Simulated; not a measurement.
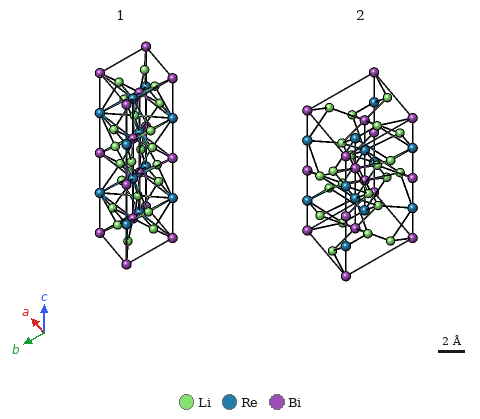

Two geometries of a crystal of Li$_{3}$ReBi (built on the rhombohedral perovskite type) (coarse preliminary run), drawn at one scale. One is the start of a relaxation, the other its converged end. A ball-and-stick model of the conventional cell (3 times the calculation's cell), seen from a free direction. Lengths and directions refer to the drawn axes.

Theory: DFT PBE, scalar-relativistic, plane waves, PAW. Settings: plane-wave cutoff 420 eV; k-point mesh 6 × 6 × 6; occupations gaussian; smearing width 0.1 eV; no spin polarisation; cell and atoms relaxed; force threshold 0.04 eV/Å; at most 70 steps.

> Which geometry has the lower energy?

Structure 2 is the relaxed one. Case: rhombohedral perovskite type (R-3c, No. 167). The largest moves relative to the cell, 1.21 Å, are those of Li atoms. Re and Bi stay in place. The volume changes by +57.3 %, with a = b 5.692 → 8.237 Å (+44.7 %), c 13.911 → 10.445 Å (−24.9 %). Some distances before and after: Li–Re 2.988 → 5.532 Å, Bi–Re 3.485 → 4.835 Å, Bi–Li 2.016 → 2.900 Å, Bi–Re 3.478 → 2.611 Å. Bonds break, among them: Li–Re (2.99 → 5.53 Å). Among the angles between lasting bonds that change: Bi–Li–Bi 171.9° → 121.7°, Re–Li–Re 174.3° → 128.8°, Re–Li–Bi 94.0° → 119.2°. The space group stays R-3c (No. 167). After 18 accepted moves (21 points after the start) the energy has fallen by 16.154 eV per cell of the calculation. The largest force component goes from 0.32 to 0.0022 eV/Å. Pressure: 40.48 GPa at the start and 0.16 GPa at the end. The line search rejected the trial step at point 12 of the run. The SCF was repeated twice at an unchanged geometry on a basis and grid sized afresh for the cell, which shifted the energy by 1.365 eV per cell of the calculation at most. Cost: 5.8 min on 1 thread of Arm Neoverse V2, on a shared host, peak memory 0.57 GiB.
